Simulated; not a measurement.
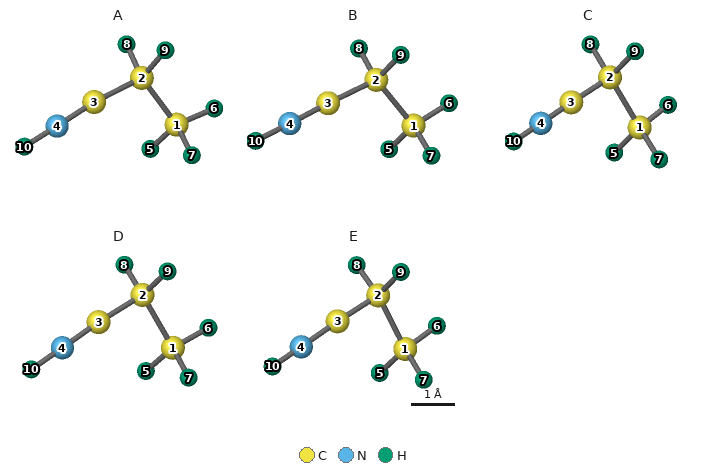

5 geometries from one relaxation of C₃H₆N (charge +1), in shuffled order. A ball-and-stick model, seen at a tilt.



All numbers below come from RKS PBE-D4/def2-SVP. Settings: force threshold 0.03 eV/Å; at most 250 steps.

**Put them in the order of the run, from the start to the converged end.**

C, E, D, A, B. They are steps 0, 1, 2, 3, 6, at +172.5 kcal/mol, +46.5 kcal/mol, +8.61 kcal/mol, +2.21 kcal/mol relative to the last. H10 moves most after the best rigid fit: 0.65 Å. Largest moves by element: H 0.65 Å, N 0.45 Å, C 0.25 Å. Near-neighbour distances that change, for instance: C1–C3 2.049 → 2.496 Å, C2–C3 1.213 → 1.439 Å, C3–N4 0.969 → 1.161 Å, N4–H10 0.855 → 1.023 Å. Among the angles between lasting bonds that change: C1–C2–C3 98.2° → 113.3°, C2–C1–H6 92.8° → 107.4°, C1–C2–H8 116.7° → 112.1°. Over 6 geometry steps the energy falls by 172.5 kcal/mol. Largest force component: 30 eV/Å at the start, 0.018 eV/Å at the end.

The run behind this (10 atoms in its input) took 11 s of wall time on 2 threads of Arm Neoverse V1. The command was `dft run in.yaml --threads 2 --pin off --events-out ev --progress --plain --max-ram 4352MiB`. The host was shared with other jobs. The program was a development build.
